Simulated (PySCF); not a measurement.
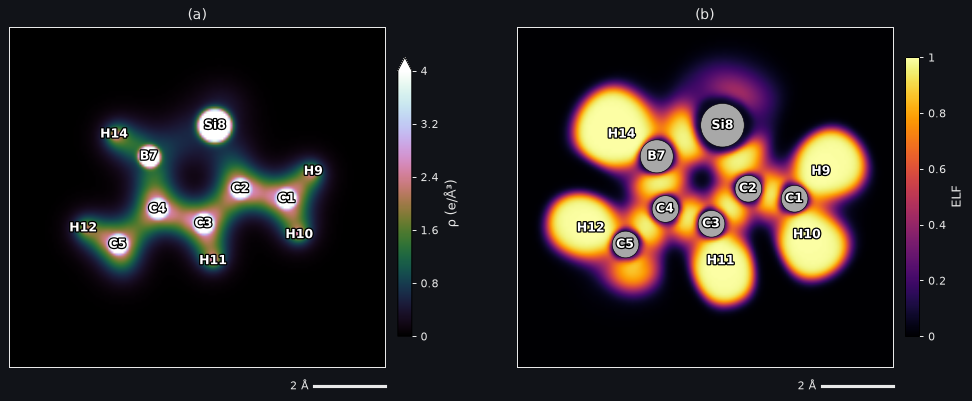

Figure 1: C5H8BClSi (SMILES [CH2+][C]1C=C(CCl)B[SiH2]1) (charge +1, doublet). (a) electron density; (b) ELF on the plane of atoms Si8, B7 and H14. Grey discs cover the atomic cores in the ELF map.

Geometry: GFN2-xTB.

Theory: UKS B3LYP, pcH-1 on B C Cl H Si, non-relativistic, mean-field spin-orbit, GIAO (PySCF 2.14.0, density-fitted response routines).

| atom | x (Å) | y (Å) | z (Å) |
| --- | --- | --- | --- |
| C | -2.1781 | 0.0737 | -1.5217 |
| C | -1.2302 | 0.0608 | -0.5811 |
| C | 0.1623 | -0.1812 | -0.8405 |
| C | 1.0327 | -0.1914 | 0.2128 |
| C | 2.5081 | -0.4142 | -0.0148 |
| Cl | 3.1992 | 1.0409 | -0.7992 |
| B | 0.4591 | 0.0678 | 1.5817 |
| Si | -1.5534 | 0.3658 | 1.3043 |
| H | -3.2126 | 0.2619 | -1.2904 |
| H | -1.9499 | -0.1090 | -2.5625 |
| H | 0.4854 | -0.3416 | -1.8615 |
| H | 3.0466 | -0.5734 | 0.9173 |
| H | 2.6731 | -1.2521 | -0.6938 |
| H | 0.9508 | 0.1168 | 2.6302 |
| H | -2.4121 | -0.6520 | 1.9162 |
| H | -1.9885 | 1.7361 | 1.5917 |

**What does the map show?**

- Atoms in the plane: C, B, Si and H.
- C–C (1.34 Å): ρ is about 2.3 e/Å³ halfway; the ELF peaks at about 0.95 between the atoms; a multiple bond.
- C–B (1.51 Å): ρ at the midpoint is about 1.5 e/Å³; the ELF peaks at about 0.95 between the atoms (a covalent bond).
- C–Si (1.94 Å): ρ at the midpoint is about 0.86 e/Å³; the ELF peaks at about 0.95 between the atoms, as expected for a covalent bond.
- Si–B (2.05 Å): ρ is about 0.63 e/Å³ halfway; the ELF peaks at about 0.95 between the atoms: a shared electron pair.
- C–H (1.08 Å): ρ at the midpoint is about 2.1 e/Å³; the ELF climbs to about 1 towards the hydrogen, as it does in any bond to H; a covalent bond by its length.

Cost: the PySCF run behind this (16 atoms in its input) took 2.8 min of wall time on one thread of Arm Neoverse V2, with a peak memory of 0.96 GiB. The host was shared with other jobs.
